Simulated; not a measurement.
**GePH3+ (quartet): trial inputs and their diagnosis**

2 inputs are run for GePH3+ (quartet) as typed; the log has to tell whether the result can be used and what must change.

Program: an electronic-structure code, Gaussian basis. Level of theory: the settings change from run to run. These are calculated values, not measurements.

22 further runs of the same task are left out: 5 that didn't finish, 17 set aside as unsound or not needed. Runs told in other sessions of the task aren't counted.

**1. What is computed**

The geometry is a PBE0/def2-TZVP stationary point (not a proven minimum) of the parent state, kept for this charge and spin. No spin-orbit coupling is included. The filled d shell of Ge may be among the frozen orbitals whatever the setting's name suggests.

5 atoms, charge 1, spin multiplicity 4.

Atoms are counted from 1 here; the program's logs count them from 0.

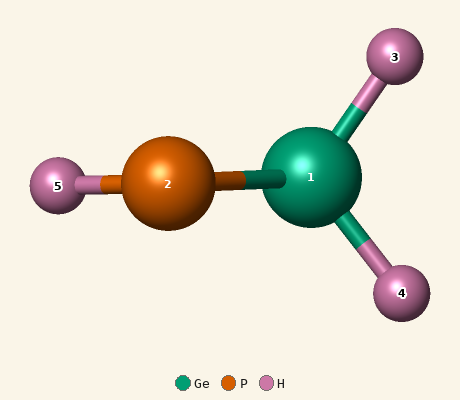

The geometry (germanium teal, phosphorus orange, hydrogen pink); atoms are numbered from 1 in the order of the file.

**2. Try 1**

Input file in.yaml:

```yaml
crystal:
  periodic: [false, false, false]
  atoms:
    - {symbol: Ge, position_ang: [-0.052048, 0.000000, 0.683893]}
    - {symbol: P, position_ang: [0.120362, 0.000000, -1.625284]}
    - {symbol: H, position_ang: [0.668361, -1.247634, 1.257545]}
    - {symbol: H, position_ang: [0.668346, 1.247644, 1.257544]}
    - {symbol: H, position_ang: [-1.284444, -0.000008, -1.857119]}
basis:
  gaussian: {orbitals: cc-pVDZ, fitting: {mean_field: def2-universal-jkfit}}
total_charge: 1
magnetization: {spin_polarized: false, initial_magnetization: 4}
correlation: {method: ccsd, electrons: outside_noble_gas}
```

Started as:

```
$ dft run in.yaml --threads 1 --pin off --events-out ev --progress --plain --max-ram 2393MiB
```

Standard output:

```text
Error: a molecule whose nuclei and cores have a total charge of 50 cannot have a net charge of 1 together with 4 unpaired electrons
```

Wall time 0.03 s (1 thread of Arm Neoverse V1, shared host).

**Diagnosis.** The run was refused. The number of unpaired electrons doesn't fit the electron count. Cure: make charge and initial_magnetization agree.

**3. Try 2**

Input file in.yaml:

```yaml
crystal:
  periodic: [false, false, false]
  atoms:
    - {symbol: Ge, position_ang: [-0.052048, 0.000000, 0.683893]}
    - {symbol: P, position_ang: [0.120362, 0.000000, -1.625284]}
    - {symbol: H, position_ang: [0.668361, -1.247634, 1.257545]}
    - {symbol: H, position_ang: [0.668346, 1.247644, 1.257544]}
    - {symbol: H, position_ang: [-1.284444, -0.000008, -1.857119]}
basis:
  gaussian: {orbitals: cc-pVDZ}
total_charge: 1
magnetization: {spin_polarized: false, initial_magnetization: 3}
correlation: {active_space: {window: {electrons: 5, orbitals: 5}, states: [{multiplicity: 4, weights: [1, 1]}], root: 2}}
accuracy: high
```

The command is unchanged.

Standard output:

```text
Error: the active space averages no state 2, counted from zero
```

It took 0.03 s on 1 thread of Arm Neoverse V1, shared host.

**Diagnosis.** The run was refused. The root asked for lies beyond the states averaged. Cure: average more states or name a lower root.

**4. How the runs ended**

| try | level | ended | cause | time |
| --- | --- | --- | --- | --- |
| 1 | CCSD on ROHF/cc-pVDZ | refused | the number of unpaired electrons doesn't fit the electron count | 0.03 s |
| 2 | CASSCF(5,5)/cc-pVDZ | refused | the root asked for lies beyond the states averaged | 0.03 s |

2 refused.
